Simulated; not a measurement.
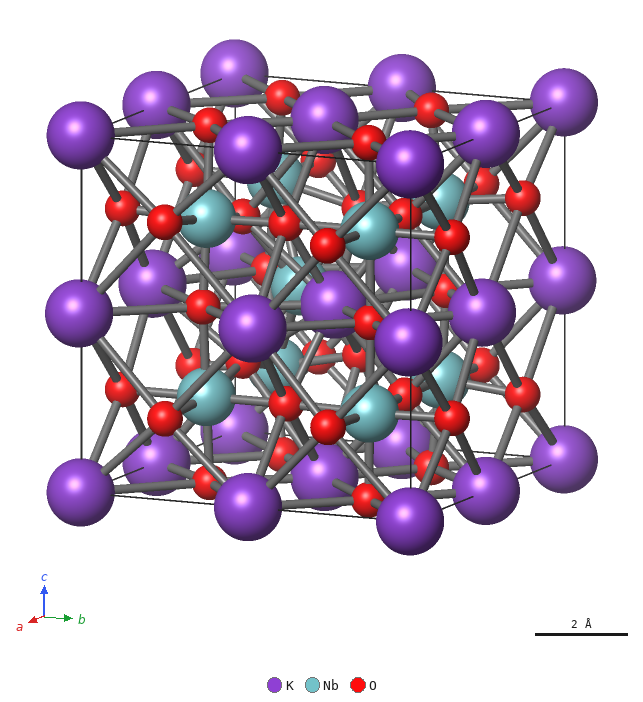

Fig. 1: The input geometry (ball-and-stick view of the cell of the calculation, seen at an oblique angle).

**Single-point calculation, with input and output: K₈Nb₉O₂₄ (part 1 of 2)**

- system: K₈Nb₉O₂₄ (defect cell, 41 atoms in the cell)
- method: DFT, HSE06, PAW, plane waves (unnamed code)

### Input
```yaml
crystal:
  lattice:
    - [7.972960, 0.000000, 0.000000]
    - [0.000000, 7.972960, 0.000000]
    - [0.000000, 0.000000, 7.972960]
  atoms:
    - { symbol: K, position: [0.996470, 0.995970, 0.999867] }
    - { symbol: K, position: [0.986699, 0.986543, 0.498804] }
    - { symbol: K, position: [0.996600, 0.504051, 0.999883] }
    - { symbol: K, position: [0.985571, 0.512586, 0.498817] }
    - { symbol: K, position: [0.503568, 0.995800, 0.999517] }
    - { symbol: K, position: [0.509975, 0.987069, 0.499191] }
    - { symbol: K, position: [0.507645, 0.507646, 0.999666] }
    - { symbol: K, position: [0.575810, 0.569443, 0.499550] }
    - { symbol: Nb, position: [0.230366, 0.231339, 0.239602], spin: 0.143 }
    - { symbol: Nb, position: [0.233176, 0.232165, 0.763559], spin: 0.143 }
    - { symbol: Nb, position: [0.259835, 0.745583, 0.249824] }
    - { symbol: Nb, position: [0.261320, 0.744238, 0.749931] }
    - { symbol: Nb, position: [0.744320, 0.259951, 0.245458] }
    - { symbol: Nb, position: [0.745518, 0.261331, 0.745085] }
    - { symbol: Nb, position: [0.763259, 0.764044, 0.243629] }
    - { symbol: Nb, position: [0.764729, 0.765441, 0.755524] }
    - { symbol: Nb, position: [0.358323, 0.365030, 0.497346], spin: 0.143 }
    - { symbol: O, position: [0.270858, 0.269022, 0.001533] }
    - { symbol: O, position: [0.196117, 0.192067, 0.501195] }
    - { symbol: O, position: [0.255857, 0.714362, 0.999482] }
    - { symbol: O, position: [0.258524, 0.762177, 0.499863] }
    - { symbol: O, position: [0.714482, 0.255835, 0.000243] }
    - { symbol: O, position: [0.765885, 0.259015, 0.501015] }
    - { symbol: O, position: [0.756676, 0.758497, 0.999242] }
    - { symbol: O, position: [0.769080, 0.769863, 0.499509] }
    - { symbol: O, position: [0.989549, 0.248739, 0.225326] }
    - { symbol: O, position: [0.990249, 0.247960, 0.775820] }
    - { symbol: O, position: [0.005384, 0.751166, 0.244889] }
    - { symbol: O, position: [0.005336, 0.749897, 0.753337] }
    - { symbol: O, position: [0.494200, 0.254186, 0.301783], spin: 0.143 }
    - { symbol: O, position: [0.489729, 0.251637, 0.705370], spin: 0.143 }
    - { symbol: O, position: [0.505750, 0.749942, 0.247840] }
    - { symbol: O, position: [0.505100, 0.749880, 0.750864] }
    - { symbol: O, position: [0.251123, 0.989647, 0.224969] }
    - { symbol: O, position: [0.249658, 0.989572, 0.774900] }
    - { symbol: O, position: [0.246318, 0.493620, 0.295688], spin: 0.143 }
    - { symbol: O, position: [0.245830, 0.491605, 0.706702], spin: 0.143 }
    - { symbol: O, position: [0.746566, 0.006683, 0.245819] }
    - { symbol: O, position: [0.746205, 0.006566, 0.752694] }
    - { symbol: O, position: [0.752268, 0.506349, 0.246887] }
    - { symbol: O, position: [0.751735, 0.505421, 0.752189] }
  symmetry: { detect: false }
kpoints:
  mp_grid: { grid: [1, 1, 1], shift: [0.25, 0.25, 0.25] }
hamiltonian:
  xc: hse06
magnetization:
  spin_polarized: true
scf:
  occupations: { method: fermi_dirac, width: 0.01 }
output:
  forces: true
  eigenvalues: true
  populations: true
  eigenstates: { kpoints: [[0.25, 0.25, 0.25]], e_range: [-6.0, 6.0], localisation: true }
  write_density: true
  write_potential: true
  elf: true
  volumetric_format: npy
```

Hardware: 8 threads of Intel Xeon @ 2.50GHz, 14 GiB of memory available, shared host.

Command:
```bash
dft run in.yaml --threads 8 --pin off --max-ram 13300MiB --runs-dir r --events-out ev --progress --plain
```

### Output
```
Pseudopotentials: kind: paw
Functional definition: HSE06
  parameter a = 0.25
  parameter omega = 0.11/bohr
  exchange = pbe_x - a*pbe_x_sr(omega) + a*exact_x_sr(omega)
  correlation = pbe_c
Crystal: 41 atoms, lattice volume = 506.826 Å³
Basis set: ecut = 420 eV, 9843 PW (Γ), exchange–correlation on 108×108×108 points (8 copies of the dense FFT grid, shifted against one another)
Bands: 209, of which v1, the nominal top of the filled ones, is band 167 counted from 1 (166 counted from 0)
Symmetry: 1 space group operations
k-points: 1
Non-local potential: K, projectors of the file, l = 0: 3, l = 1: 2, l = 2: 2
Non-local potential: Nb, projectors of the file, l = 0: 3, l = 1: 2, l = 2: 2, l = 3: 1
Non-local potential: O, projectors of the file, l = 0: 2, l = 1: 2, l = 2: 1
PAW form: soft (Blöchl's): semilocal exchange-correlation on the pseudo side does not see the compensation charge
PAW frozen core: K, regenerated for the run's functional, and the local potential with it (the file was generated under x = pbe(κ = 0.804, μ = 0.2195149727645171), c = pbe(β = 0.06672455060314922))
PAW frozen core: Nb, regenerated for the run's functional, and the local potential with it (the file was generated under x = pbe(κ = 0.804, μ = 0.2195149727645171), c = pbe(β = 0.06672455060314922))
PAW frozen core: O, regenerated for the run's functional, and the local potential with it (the file was generated under x = pbe(κ = 0.804, μ = 0.2195149727645171), c = pbe(β = 0.06672455060314922))
PAW one-centre angular grid: K, 110 points (default); XC on 64 Gauss nodes
PAW one-centre angular grid: Nb, 590 points (default); XC on 64 Gauss nodes
PAW one-centre angular grid: O, 110 points (default); XC on 96 Gauss nodes
Initial density: superposition of atomic densities (chi_scale 0.1, normalization cell, long waves kept (reshape's long-wave potential 0.10 eV rms))
Starting moments: Σ|m| = 1.001 μB on 7 of 41 sites
Initial wavefunctions: pseudopotential atomic-orbital guess
Functional: x = pbe(κ = 0.804, μ = 0.2195149727645171), c = pbe(β = 0.06672455060314922), warm-up for x = pbe(κ = 0.804, μ = 0.2195149727645171) + 0.25 (exact − pbe) at short range (hse, ω = 0.20786987370883472 Å⁻¹), c = pbe(β = 0.06672455060314922); HSE06 as pw.x's `hse` composes it (authors' and Libxc's form: `xc: wpbeh`)
iter 1 solved again at ethr=1.97e-2 eV; its pass at ethr=1.00e-1 eV (dr2=6.55e1 eV) is discarded
SCF iter   1: F=—  HF=-66940.082152 eV  |F-HF|=—  |Δ(HF+E_count)|=         —  Δρ=4.35e-2 (↑4.35e-2 ↓4.09e-2)  dr2=6.58e1  dr2_m=2.22e-1  M=0.965 μB ∫|m|=1.037 μB  β_m=0.30  ethr=1.97e-2  ⟨swp⟩=3.0  Hψ=2076  notcnv=0
preconditioner: auto → none  [insulator: Δε(μ)=0.081 eV  Ē_g=13.516 eV  σ=0.010 eV  W_gap=0.97  n_scr=146 (ndim 8)  ℏωp=25.8 eV  f_vac=0.000  D(μ)=3.41/eV (n_scr^D=6)]
SCF iter   2: F=—  HF=-66935.557510 eV  |F-HF|=—  |Δ(HF+E_count)|=    4.52e0  Δρ=3.32e-2 (↑3.32e-2 ↓2.96e-2)  dr2=6.74e1  dr2_m=7.11e-2  M=0.749 μB ∫|m|=0.787 μB  β_m=0.30  ethr=1.97e-2  ⟨swp⟩=8.0  Hψ=1093  notcnv=0
SCF iter   3: F=—  HF=-66929.769562 eV  |F-HF|=—  |Δ(HF+E_count)|=    5.79e0  Δρ=2.22e-2 (↑2.22e-2 ↓2.12e-2)  dr2=2.01e1  dr2_m=8.27e-2  M=0.906 μB ∫|m|=0.956 μB  β_m=0.30  ethr=1.97e-2  ⟨swp⟩=6.0  Hψ=1038  notcnv=0
SCF iter   4: F=—  HF=-66926.994598 eV  |F-HF|=—  |Δ(HF+E_count)|=    2.77e0  Δρ=1.41e-2 (↑1.41e-2 ↓1.30e-2)  dr2=4.29e0  dr2_m=4.07e-2  M=0.215 μB ∫|m|=0.337 μB  β_m=0.30  ethr=6.04e-3  ⟨swp⟩=6.5  Hψ=973  notcnv=0
SCF iter   5: F=—  HF=-66926.714420 eV  |F-HF|=—  |Δ(HF+E_count)|=   2.80e-1  Δρ=8.69e-3 (↑8.69e-3 ↓7.58e-3)  dr2=1.70e0  dr2_m=3.41e-2  M=0.973 μB ∫|m|=1.023 μB  β_m=0.30  ethr=1.29e-3  ⟨swp⟩=8.0  Hψ=986  notcnv=0  defer=2
SCF iter   6: F=—  HF=-66926.884798 eV  |F-HF|=—  |Δ(HF+E_count)|=   1.70e-1  Δρ=7.54e-3 (↑7.54e-3 ↓4.22e-3)  dr2=1.81e0  dr2_m=3.45e-2  M=0.492 μB ∫|m|=0.593 μB  β_m=0.30  ethr=5.11e-4  ⟨swp⟩=8.0  Hψ=990  notcnv=0
iter 7 solved again at ethr=5.01e-5 eV; its pass at ethr=5.11e-4 eV (dr2=1.67e-1 eV) is discarded
SCF iter   7: F=—  HF=-66926.736203 eV  |F-HF|=—  |Δ(HF+E_count)|=   1.49e-1  Δρ=3.18e-3 (↑3.16e-3 ↓3.18e-3)  dr2=1.70e-1  dr2_m=1.45e-2  M=0.986 μB ∫|m|=1.031 μB  β_m=0.30  ethr=5.01e-5  ⟨swp⟩=4.5  Hψ=1770  notcnv=0
SCF iter   8: F=—  HF=-66926.773819 eV  |F-HF|=—  |Δ(HF+E_count)|=   3.76e-2  Δρ=4.91e-3 (↑4.91e-3 ↓2.21e-3)  dr2=7.40e-1  dr2_m=2.18e-2  M=0.999 μB ∫|m|=1.079 μB  β_m=0.30  ethr=5.01e-5  ⟨swp⟩=7.0  Hψ=1002  notcnv=0  defer=4
SCF iter   9: F=—  HF=-66926.739320 eV  |F-HF|=—  |Δ(HF+E_count)|=   3.45e-2  Δρ=2.86e-3 (↑2.86e-3 ↓1.48e-3)  dr2=5.29e-2  dr2_m=1.85e-2  M=0.997 μB ∫|m|=1.079 μB  β_m=0.30  ethr=5.01e-5  ⟨swp⟩=7.0  Hψ=950  notcnv=0  defer=2
Mixer restart at iter 9: flushing history
spin-set hold released at iteration 9 (site moments contracting): the magnetisation degrees of freedom join the quasi-Newton model from the next iteration; the mixer history was flushed
SCF iter  10: F=—  HF=-66926.788491 eV  |F-HF|=—  |Δ(HF+E_count)|=   4.92e-2  Δρ=4.92e-3 (↑4.92e-3 ↓1.78e-3)  dr2=8.03e-1  dr2_m=1.86e-2  M=1.000 μB ∫|m|=1.127 μB  β_m=0.12  ethr=1.59e-5  ⟨swp⟩=8.0  Hψ=1048  notcnv=0  defer=3  recentre
SCF iter  11: F=—  HF=-66926.742600 eV  |F-HF|=—  |Δ(HF+E_count)|=   4.59e-2  Δρ=3.18e-3 (↑3.18e-3 ↓1.25e-3)  dr2=7.58e-2  dr2_m=2.01e-2  M=0.999 μB ∫|m|=1.092 μB  β_m=0.05  ethr=1.59e-5  ⟨swp⟩=8.0  Hψ=1023  notcnv=0  defer=2
SCF iter  12: F=—  HF=-66926.741928 eV  |F-HF|=—  |Δ(HF+E_count)|=   6.72e-4  Δρ=1.37e-3 (↑1.37e-3 ↓1.28e-3)  dr2=3.91e-3  dr2_m=6.97e-3  M=1.000 μB ∫|m|=1.087 μB  β_m=0.03  ethr=1.59e-5  ⟨swp⟩=4.0  Hψ=831  notcnv=0  defer=2
SCF iter  13: F=—  HF=-66926.744802 eV  |F-HF|=—  |Δ(HF+E_count)|=   2.87e-3  Δρ=1.46e-3 (↑1.46e-3 ↓1.07e-3)  dr2=3.28e-3  dr2_m=6.59e-3  M=1.000 μB ∫|m|=1.097 μB  β_m=0.03  ethr=1.17e-6  ⟨swp⟩=7.0  Hψ=881  notcnv=0  defer=2
SCF iter  14: F=—  HF=-66926.750273 eV  |F-HF|=—  |Δ(HF+E_count)|=   5.47e-3  Δρ=1.09e-3 (↑1.09e-3 ↓6.71e-4)  dr2=2.04e-3  dr2_m=3.23e-3  M=1.000 μB ∫|m|=1.121 μB  β_m=0.09  ethr=9.86e-7  ⟨swp⟩=7.0  Hψ=984  notcnv=0  defer=2
SCF iter  15: F=—  HF=-66926.754625 eV  |F-HF|=—  |Δ(HF+E_count)|=   4.35e-3  Δρ=5.00e-4 (↑5.00e-4 ↓3.54e-4)  dr2=1.01e-3  dr2_m=4.95e-4  M=1.000 μB ∫|m|=1.179 μB  β_m=0.26  ethr=6.11e-7  ⟨swp⟩=7.5  Hψ=1250  notcnv=0  defer=2
SCF iter  16: F=—  HF=-66926.754903 eV  |F-HF|=—  |Δ(HF+E_count)|=   2.78e-4  Δρ=5.07e-4 (↑5.07e-4 ↓2.61e-4)  dr2=1.97e-3  dr2_m=4.37e-4  M=1.000 μB ∫|m|=1.185 μB  β_m=0.33  ethr=3.03e-7  ⟨swp⟩=3.5  Hψ=760  notcnv=0  defer=1
SCF iter  17: F=—  HF=-66926.755216 eV  |F-HF|=—  |Δ(HF+E_count)|=   3.13e-4  Δρ=2.91e-4 (↑2.91e-4 ↓1.43e-4)  dr2=1.20e-3  dr2_m=1.39e-4  M=1.000 μB ∫|m|=1.193 μB  β_m=0.28  ethr=3.03e-7  ⟨swp⟩=4.0  Hψ=807  notcnv=0
SCF iter  18: F=—  HF=-66926.755233 eV  |F-HF|=—  |Δ(HF+E_count)|=   1.74e-5  Δρ=1.56e-4 (↑1.56e-4 ↓8.19e-5)  dr2=1.79e-4  dr2_m=5.03e-5  M=1.000 μB ∫|m|=1.197 μB  β_m=0.34  ethr=3.03e-7  ⟨swp⟩=4.0  Hψ=784  notcnv=0
Initial density: handed on by an earlier stage of this run
Starting moments: Σ|m| = 1.001 μB on 7 of 41 sites; this step starts from the density that it was given
Initial wavefunctions: those handed on with the density
Functional: x = pbe(κ = 0.804, μ = 0.2195149727645171) + 0.25 (exact − pbe) at short range (hse, ω = 0.20786987370883472 Å⁻¹), c = pbe(β = 0.06672455060314922); HSE06 as pw.x's `hse` composes it (authors' and Libxc's form: `xc: wpbeh`)
Exchange kernel: α = 0.2500, screened, ω = 0.2079 Å⁻¹, Wigner–Seitz truncation, v(0) = 776.4164 eV·Å³, q-mesh 1×1×1, nearest image of the exchange supercell L = 7.97 Å, pair-density grid 40×40×40, without the augmentation charges, whose exchange is taken in its separable form (sized by the pseudopotential files, 54×54×54 at the most)
Frozen-core exchange: fock
preconditioner: auto → none  [insulator: Δε(μ)=0.328 eV  Ē_g=14.854 eV  σ=0.010 eV  W_gap=1.00  n_scr=146 (ndim 8)  ℏωp=25.8 eV  f_vac=0.012  D(μ)=0.00/eV (n_scr^D=0)]
hybrid outer 1: dexx = +1.962e-1 eV, tail = 9.95e-2 eV
preconditioner: auto → none  [insulator: Δε(μ)=0.589 eV  Ē_g=14.586 eV  σ=0.010 eV  W_gap=1.00  n_scr=146 (ndim 8)  ℏωp=25.8 eV  f_vac=0.013  D(μ)=0.00/eV (n_scr^D=0)]
hybrid outer 2: dexx = +2.492e-2 eV, tail = 9.41e-3 eV, Δε = 2.03e-1 eV (about 3.38e-2 eV left of the loop's levels), ΔF = 2.04e-1 eV/Å (tail 1.61e-1)
preconditioner: auto → none  [insulator: Δε(μ)=0.663 eV  Ē_g=14.561 eV  σ=0.010 eV  W_gap=1.00  n_scr=146 (ndim 8)  ℏωp=25.8 eV  f_vac=0.014  D(μ)=0.00/eV (n_scr^D=0)]
Mixer restart at iter 7: flushing history
SCF iter  20: F=—  HF=-66947.893311 eV  |F-HF|=—  |Δ(HF+E_count)|=   8.85e-9  Δρ=5.89e-7 (↑5.89e-7 ↓3.44e-7)  dr2=5.28e-9  dr2_m=6.77e-10  M=1.000 μB ∫|m|=1.338 μB  β_m=0.65  ethr=5.14e-12 (applied; sched 1.00e-12)  ⟨swp⟩=3.0  Hψ=932  notcnv=0
SCF iter  21: F=—  HF=-66947.893311 eV  |F-HF|=—  |Δ(HF+E_count)|=  8.29e-10  Δρ=3.70e-7 (↑3.70e-7 ↓3.02e-7)  dr2=3.14e-9  dr2_m=3.39e-10  M=1.000 μB ∫|m|=1.338 μB  β_m=0.64  ethr=5.00e-12 (applied; sched 1.00e-12)  ⟨swp⟩=3.0  Hψ=904  notcnv=0
SCF iter  22: F=—  HF=-66947.893311 eV  |F-HF|=—  |Δ(HF+E_count)|=  9.17e-10  Δρ=2.76e-7 (↑2.76e-7 ↓1.98e-7)  dr2=1.57e-9  dr2_m=1.46e-10  M=1.000 μB ∫|m|=1.338 μB  β_m=0.57  ethr=4.16e-12 (applied; sched 1.00e-12)  ⟨swp⟩=2.5  Hψ=752  notcnv=0
SCF iter  23: F=—  HF=-66947.893311 eV  |F-HF|=—  |Δ(HF+E_count)|=  1.89e-10  Δρ=1.58e-7 (↑1.58e-7 ↓1.19e-7)  dr2=2.41e-10  dr2_m=7.32e-11  M=1.000 μB ∫|m|=1.338 μB  β_m=0.63  ethr=4.15e-12 (applied; sched 1.00e-12)  ⟨swp⟩=2.5  Hψ=752  notcnv=0
SCF iter  24: F=-66947.893311 eV  HF=-66947.893311 eV  |F-HF|=1.89e-10  |Δ(HF+E_count)|=  3.20e-10  Δρ=1.27e-7 (↑1.27e-7 ↓1.02e-7)  dr2=2.70e-10  dr2_m=2.72e-11  M=1.000 μB ∫|m|=1.338 μB  ethr=4.15e-12 (applied; sched 1.00e-12)  ⟨swp⟩=2.0  Hψ=751  notcnv=0
SCF 4 converged in 24 iterations: F = -66947.893311 eV  dr2 = 2.70e-10
  Residual-converged pass: ⟨swp⟩=3.0  Hψ=799  notcnv=0  max |occ|·‖R‖ = 2.6e-7 eV (tolerance 2.7e-7 eV)  dr2=2.96e-10  dr2_m=2.92e-11  dr2_onsite=1.26e-11  max |Δocc| = 1.4e-23
  greatest PAW one-centre occupation: 1.000 electrons in one spin orbital (limit 2), on the Nb atom at site 11 (counted from 0), in its partial waves of l = 0
hybrid outer 3: dexx = +2.516e-3 eV, tail = 2.40e-4 eV, magnetization grown 1.1319 times (not accepted), Δε = 2.74e-2 eV (about 7.95e-4 eV left of the loop's levels), ΔF = 3.84e-2 eV/Å (tail 2.13e-2)
```
